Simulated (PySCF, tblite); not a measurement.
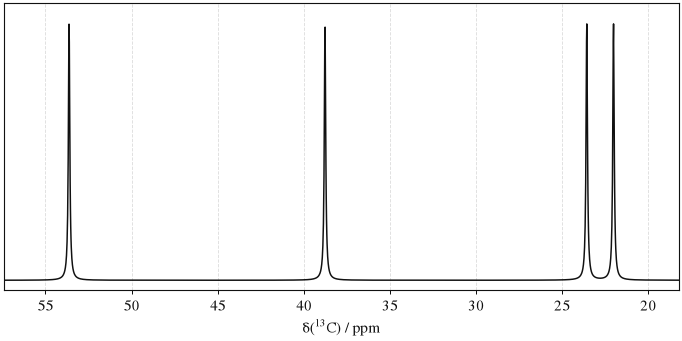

GIAO shifts, PBE0/pcSseg-1, PySCF, at a GFN2-xTB geometry (a minimum by its frequencies), against TMS for ¹³C computed at the same level. Gas phase, fully decoupled, line heights follow the number of nuclei, widths are arbitrary (no quadrupolar broadening); values of one conformer, averaged over methyl-type rotors and exact or near symmetry; other conformers aren't averaged in.

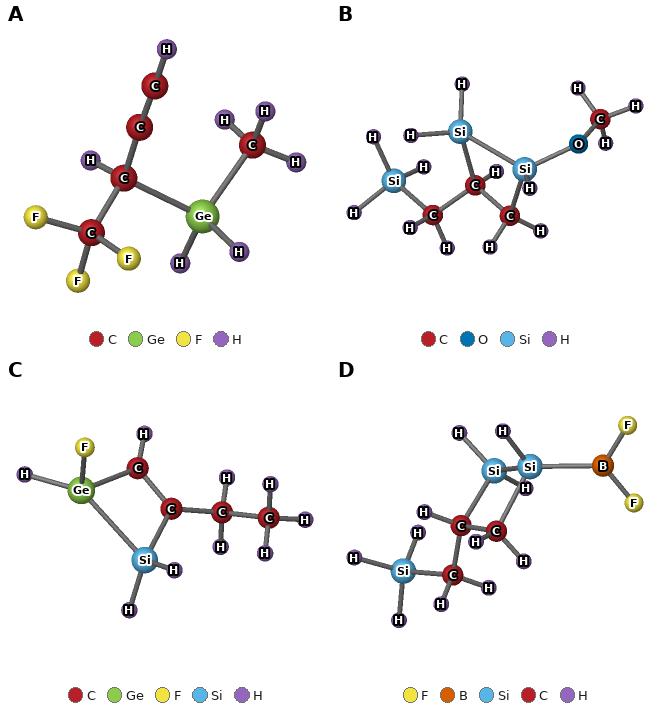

**Which structure fits the spectrum? The candidates are drawn in the second picture.**

Structure B, C₄H₁₄OSi₃, SMILES CO[Si@@H]1C[C@@H](C[SiH3])[SiH2]1. Its ¹³C signals: 53.6 (1 C), 38.8 (1 C), 23.6 (1 C), 22.0 (1 C) ppm.

Known limits of this run: the tight-binding geometry is rougher than a DFT one and adds to the error.
